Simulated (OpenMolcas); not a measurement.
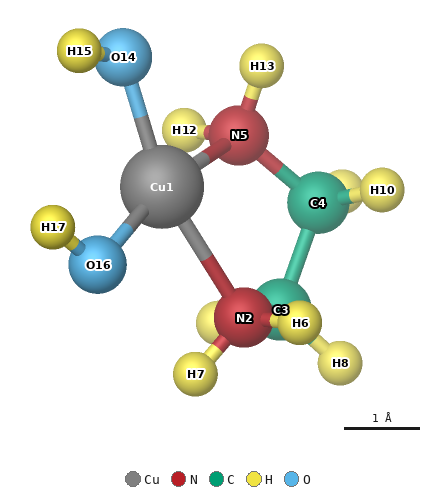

**Figure 1.** The structure (ball-and-stick view, seen at a tilt; atoms are numbered from 1 in the order of the input). Sticks mark near contacts.

C2H10CuN2O2: single-point calculation (part 1 of 2)

C2H10CuN2O2 (Cu(en)(OH)2), multiplicity 2, computed with CASPT2/ANO-R1, sfX2C (OpenMolcas 26.06).

The geometry comes from this level: GFN2-xTB.

The input:
```
* C2H10CuN2O2 CASPT2
&gateway
coord
geom.xyz
basis
ANO-R1
group
NoSym
ricd
&seward
&rasscf
fileorb
$CurrDir/step2.RasOrb
spin
2
nactel
9 0 0
inactive
36
ras2
5
orblisting
Nothing
orbappear
Compact
&caspt2
ipea
0
imaginary
0.1
```

File geom.xyz:
```
17

Cu    -0.946270    -0.934260     0.006790
N      1.183030    -0.706790     0.234190
C      1.640830     0.589950    -0.235310
C      0.615870     1.635920     0.221260
N     -0.694100     1.189750    -0.221960
H      1.346410    -0.841340     1.225590
H      1.568450    -1.496330    -0.269430
H      2.640840     0.852650     0.135040
H      1.668660     0.569130    -1.327120
H      0.612350     1.680200     1.312720
H      0.886520     2.626480    -0.167960
H     -0.845460     1.347910    -1.211700
H     -1.470550     1.586960     0.292650
O     -2.761080    -0.645660     0.022250
H     -3.263190    -1.460530     0.058570
O     -0.680820    -2.751570    -0.015910
H     -1.501480    -3.242490    -0.059670
```

Run as:
```bash
export MOLCAS_MEM=1860
pymolcas step7.input > step7.log
```

Log:
```
--- Start Module: gateway ---

                                              &GATEWAY

                       available to each process: 1.9 GB of memory, 1 thread

++    Symmetry information:
      ---------------------

                    Character Table for C1

                             E
                    a        1  x, y, xy, Rz, z, xz, Ry, yz, Rx, I
--

++    Basis set information:
      ----------------------

      Basis set label: CU.ANO-R...5S3P2D1F.

      Electronic valence basis set:
      ------------------
      Associated Effective Charge  29.000000 au
      Associated Actual Charge     29.000000 au
      Nuclear Model: Finite nucleus - Gaussian distribution
        Gaussian exponent, Xi/bohr**(-2):  2.76660E+08

      Shell  nPrim  nBasis  Cartesian Spherical Contaminant
         s      21       5        X
         p      13       3        X
         d       9       2                 X
         f       5       1                 X

      Basis set label: N.ANO-R...3S2P1D.

      Electronic valence basis set:
      ------------------
      Associated Effective Charge   7.000000 au
      Associated Actual Charge      7.000000 au
      Nuclear Model: Finite nucleus - Gaussian distribution
        Gaussian exponent, Xi/bohr**(-2):  6.28656E+08

      Shell  nPrim  nBasis  Cartesian Spherical Contaminant
         s      13       3        X
         p       8       2        X
         d       4       1                 X

      Basis set label: C.ANO-R...3S2P1D.

      Electronic valence basis set:
      ------------------
      Associated Effective Charge   6.000000 au
      Associated Actual Charge      6.000000 au
      Nuclear Model: Finite nucleus - Gaussian distribution
        Gaussian exponent, Xi/bohr**(-2):  6.80775E+08

      Shell  nPrim  nBasis  Cartesian Spherical Contaminant
         s      12       3        X
         p       7       2        X
         d       3       1                 X

      Basis set label: N.ANO-R...3S2P1D.

      Electronic valence basis set:
      ------------------
      Associated Effective Charge   7.000000 au
      Associated Actual Charge      7.000000 au
      Nuclear Model: Finite nucleus - Gaussian distribution
        Gaussian exponent, Xi/bohr**(-2):  6.28656E+08

      Shell  nPrim  nBasis  Cartesian Spherical Contaminant
         s      13       3        X
         p       8       2        X
         d       4       1                 X

      Basis set label: H.ANO-R...2S1P.

      Electronic valence basis set:
      ------------------
      Associated Effective Charge   1.000000 au
      Associated Actual Charge      1.000000 au
      Nuclear Model: Finite nucleus - Gaussian distribution
        Gaussian exponent, Xi/bohr**(-2):  2.12482E+09

      Shell  nPrim  nBasis  Cartesian Spherical Contaminant
         s       7       2        X
         p       4       1        X

      Basis set label: O.ANO-R...3S2P1D.

      Electronic valence basis set:
      ------------------
      Associated Effective Charge   8.000000 au
      Associated Actual Charge      8.000000 au
      Nuclear Model: Finite nucleus - Gaussian distribution
        Gaussian exponent, Xi/bohr**(-2):  5.86314E+08

      Shell  nPrim  nBasis  Cartesian Spherical Contaminant
         s      13       3        X
         p       8       2        X
         d       4       1                 X

      Basis set label: H.ANO-R...2S1P.

      Electronic valence basis set:
      ------------------
      Associated Effective Charge   1.000000 au
      Associated Actual Charge      1.000000 au
      Nuclear Model: Finite nucleus - Gaussian distribution
        Gaussian exponent, Xi/bohr**(-2):  2.12482E+09

      Shell  nPrim  nBasis  Cartesian Spherical Contaminant
         s       7       2        X
         p       4       1        X

      Basis set label: O.ANO-R...3S2P1D.

      Electronic valence basis set:
      ------------------
      Associated Effective Charge   8.000000 au
      Associated Actual Charge      8.000000 au
      Nuclear Model: Finite nucleus - Gaussian distribution
        Gaussian exponent, Xi/bohr**(-2):  5.86314E+08

      Shell  nPrim  nBasis  Cartesian Spherical Contaminant
         s      13       3        X
         p       8       2        X
         d       4       1                 X

      Basis set label: H.ANO-R...2S1P.

      Electronic valence basis set:
      ------------------
      Associated Effective Charge   1.000000 au
      Associated Actual Charge      1.000000 au
      Nuclear Model: Finite nucleus - Gaussian distribution
        Gaussian exponent, Xi/bohr**(-2):  2.12482E+09

      Shell  nPrim  nBasis  Cartesian Spherical Contaminant
         s       7       2        X
         p       4       1        X
--

++    Molecular structure info:
      -------------------------

                    ************************************************
                    **** Cartesian Coordinates / bohr, angstrom ****
                    ************************************************

     Center  Label                x              y              z                     x              y              z
        1      CU1             -1.788191      -1.765496       0.012831             -0.946270      -0.934260       0.006790
        2      N2               2.235603      -1.335640       0.442555              1.183030      -0.706790       0.234190
        3      C3               3.100719       1.114844      -0.444671              1.640830       0.589950      -0.235310
        4      C4               1.163826       3.091441       0.418121              0.615870       1.635920       0.221260
        5      N5              -1.311659       2.248302      -0.419444             -0.694100       1.189750      -0.221960
        6      H6               2.544346      -1.589902       2.316029              1.346410      -0.841340       1.225590
        7      H7               2.963941      -2.827654      -0.509149              1.568450      -1.496330      -0.269430
        8      H8               4.990464       1.611275       0.255189              2.640840       0.852650       0.135040
        9      H9               3.153310       1.075500      -2.507893              1.668660       0.569130      -1.327120
       10      H10              1.157174       3.175118       2.480681              0.612350       1.680200       1.312720
       11      H11              1.675280       4.963328      -0.317398              0.886520       2.626480      -0.167960
       12      H12             -1.597688       2.547181      -2.289781             -0.845460       1.347910      -1.211700
       13      H13             -2.778937       2.998920       0.553028             -1.470550       1.586960       0.292650
       14      O14             -5.217685      -1.220121       0.042046             -2.761080      -0.645660       0.022250
       15      H15             -6.166535      -2.760002       0.110681             -3.263190      -1.460530       0.058570
       16      O16             -1.286563      -5.199714      -0.030066             -0.680820      -2.751570      -0.015910
       17      H17             -2.837386      -6.127418      -0.112760             -1.501480      -3.242490      -0.059670

                    *************************************************
                    **** InterNuclear Distances / bohr, angstrom ****
                    *************************************************

     Atom centers         bohr        angstrom
   17 H17      16 O16     1.809012        0.957288
   15 H15      14 O14     1.810045        0.957834
   13 H13       5 N5      1.913644        1.012657
    7 H7        2 N2      1.913720        1.012697
   12 H12       5 N5      1.915543        1.013662
    6 H6        2 N2      1.915693        1.013741
    9 H9        3 C3      2.064267        1.092363
   10 H10       4 C4
   11 H11       4 C4      2.075219        1.098159
    8 H8        3 C3      2.075424        1.098267
    3 C3        2 N2      2.745983        1.453112
    5 N5        4 C4
    4 C4        3 C3      2.898776        1.533966
   13 H13      12 H12     3.111428        1.646497
    7 H7        6 H6      3.112832        1.647240
   11 H11      10 H10     3.360860        1.778490
    9 H9        8 H8      3.361073        1.778603
   16 O16       1 CU1     3.470926        1.836735
   14 O14       1 CU1     3.472710        1.837679
    6 H6        3 C3      3.904699        2.066278
   12 H12       4 C4      3.905753        2.066836
    9 H9        2 N2      3.919302        2.074005
   10 H10       5 N5      3.919802        2.074270
    7 H7        3 C3      3.945397        2.087814
   13 H13       4 C4      3.946155        2.088215
   11 H11       5 N5      4.037770        2.136696
    8 H8        2 N2      4.038400        2.137029
    5 N5        1 CU1     4.065035        2.151124
    2 N2        1 CU1     4.069442        2.153456
   10 H10       3 C3      4.071828        2.154719
    9 H9        4 C4      4.072300        2.154968
   11 H11       3 C3      4.105960        2.172780
    8 H8        4 C4      4.106166        2.172890
   13 H13      10 H10     4.386326        2.321144
    9 H9        7 H7      4.389242        2.322687
   17 H17       1 CU1     4.488090        2.374995
   15 H15       1 CU1     4.490937        2.376502
   12 H12      11 H11     4.521104        2.392465
    8 H8        6 H6      4.525273        2.394671
    4 C4        2 N2      4.555035        2.410421
    5 N5        3 C3      4.555705        2.410775
   10 H10       8 H8      4.700270        2.487276
   11 H11       9 H9      4.700856        2.487586
   17 H17      15 H15     4.740533        2.508582
   11 H11       8 H8      4.749164        2.513150
   16 O16       7 H7      4.891112        2.588265
   12 H12       1 CU1     4.892596        2.589050
   13 H13       1 CU1     4.896227        2.590972
    7 H7        1 CU1     4.897285        2.591532
   14 O14      13 H13     4.899887        2.592909
    6 H6        1 CU1     4.909830        2.598170
    8 H8        7 H7      4.939139        2.613680
   13 H13      11 H11     4.945360        2.616972
   10 H10       6 H6      4.965559        2.627660
   12 H12       9 H9      4.978494        2.634506
   10 H10       2 N2      5.065955        2.680788
    9 H9        5 N5      5.066857        2.681265
    5 N5        2 N2      5.115735        2.707130
    6 H6        4 C4      5.236685        2.771134
   14 O14       5 N5      5.244041        2.775027
   12 H12       3 C3      5.247004        2.776595
   16 O16       2 N2      5.249771        2.778059
   17 H17      14 O14     5.456314        2.887357
   16 O16      15 H15     5.457667        2.888073
   12 H12      10 H10     5.544446        2.933994
    9 H9        6 H6      5.544857        2.934212
   16 O16      14 O14     5.594290        2.960371
--

            Nuclear Potential Energy            591.55000506 au

--- Stop Module: gateway /rc=_RC_ALL_IS_WELL_ ---
--- Module gateway spent 2 seconds ---

--- Start Module: seward ---

                                              &SEWARD

                       available to each process: 1.9 GB of memory, 1 thread

               SEWARD will generate:
                  Multipole Moment integrals up to order  2
                  Kinetic Energy integrals
                  Nuclear Attraction integrals (finite nuclei - Gaussian type)
                  One-Electron Hamiltonian integrals
                  Velocity integrals
                  Relativistic X2C integrals
                  Orbital angular momentum around ( -0.9511  -0.9391   0.0063 )
                  Velocity quadrupole around ( -0.9511  -0.9391   0.0063 )
                  Atomic mean-field integrals
                  RI decomposed two-electron repulsion integrals stored Cholesky style
                   - acCD auxiliary basis
                   - CD Threshold:   1.00E-04

                   Integrals are discarded if absolute value <: 1.00E-14
                   Integral cutoff threshold is set to       <: 1.00E-16

            Nuclear Potential Energy            591.55000506 au

      Basis set specifications :
      Symmetry species         a
      Basis functions          165

--- Stop Module: seward /rc=_RC_ALL_IS_WELL_ ---
--- Module seward spent 14 seconds ---

--- Start Module: rasscf ---

                                              &RASSCF

                       available to each process: 1.9 GB of memory, 1 thread

      Header of the ONEINT file:
      --------------------------

      OrdInt status: non-squared

      Cartesian coordinates in angstrom:
      -----------------------------------------------------
      No.  Label        X            Y            Z
      -----------------------------------------------------
       1   CU1       -0.94627000  -0.93426000   0.00679000
       2   N2         1.18303000  -0.70679000   0.23419000
       3   C3         1.64083000   0.58995000  -0.23531000
       4   C4         0.61587000   1.63592000   0.22126000
       5   N5        -0.69410000   1.18975000  -0.22196000
       6   H6         1.34641000  -0.84134000   1.22559000
       7   H7         1.56845000  -1.49633000  -0.26943000
       8   H8         2.64084000   0.85265000   0.13504000
       9   H9         1.66866000   0.56913000  -1.32712000
      10   H10        0.61235000   1.68020000   1.31272000
      11   H11        0.88652000   2.62648000  -0.16796000
      12   H12       -0.84546000   1.34791000  -1.21170000
      13   H13       -1.47055000   1.58696000   0.29265000
      14   O14       -2.76108000  -0.64566000   0.02225000
      15   H15       -3.26319000  -1.46053000   0.05857000
      16   O16       -0.68082000  -2.75157000  -0.01591000
      17   H17       -1.50148000  -3.24249000  -0.05967000
      -----------------------------------------------------
      Nuclear repulsion energy =  591.55000506

++    Wave function specifications:
      -----------------------------

      Number of closed shell electrons          72
      Number of electrons in active shells       9
      Max number of holes in RAS1 space          0
      Max nr of electrons in RAS3 space          0
      Number of inactive orbitals               36
      Number of active orbitals                  5
      Number of secondary orbitals             124
      Spin quantum number                      0.5
      State symmetry                             1
--

++    Orbital specifications:
      -----------------------

      Symmetry species                           1
                                                 a
      Frozen orbitals                            0
      Inactive orbitals                         36
      Active orbitals                            5
      RAS1 orbitals                              0
      RAS2 orbitals                              5
      RAS3 orbitals                              0
      Secondary orbitals                       124
      Deleted orbitals                           0
      Number of basis functions                165
--

++    CI expansion specifications:
      ----------------------------

      Number of CSFs                             5
      Number of determinants                     5
      Number of root(s) required                 1
      Root chosen for geometry opt.              1
      CI root used                               1

      highest root included in the CI            1
      max. size of the explicit Hamiltonian      5
--

++    Optimization specifications:
      ----------------------------
```

Cost: the OpenMolcas run behind this (17 atoms in its input) took 55 s of wall time on one thread of Arm Neoverse V1. The host was shared with other jobs, which can slow a run.
